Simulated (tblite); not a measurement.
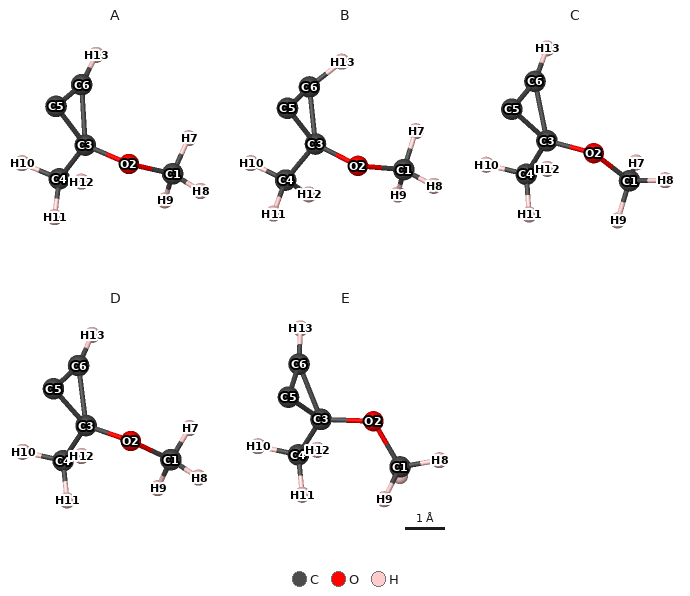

5 geometries from one relaxation of C5H7O (multiplicity 2), in shuffled order. A ball-and-stick model, seen from a free direction.

Method: GFN2-xTB geometry optimisation, gas phase in tblite. 

Question: Put them in the order of the run, from the start to the converged end.

Answer: B, A, D, C, E. They are steps 0, 52, 67, 95, 142, at +98.7 kJ/mol, +7.78 kJ/mol, +5.38 kJ/mol, +1.97 kJ/mol relative to the last. After 142 geometry steps the energy has fallen by 98.7 kJ/mol. The largest move after the best rigid fit is that of H7, 1.81 Å. Largest moves by element: H 1.81 Å, O 0.94 Å, C 0.54 Å. Near-neighbour distances that change, for instance: C3–C5 1.424 → 1.503 Å, C3–C6 1.515 → 1.560 Å, O2–C3 1.430 → 1.387 Å, C3–C4 1.488 → 1.505 Å. Among the angles between lasting bonds that change: C5–C6–H13 122.3° → 158.9°, C3–C6–H13 120.4° → 138.3°, O2–C3–C6 123.2° → 112.2°. Among other motions, torsion angles change about O2–C3 by about 100°. Cost: 0.49 s on 1 thread of Arm Neoverse V2, with other jobs on the host.
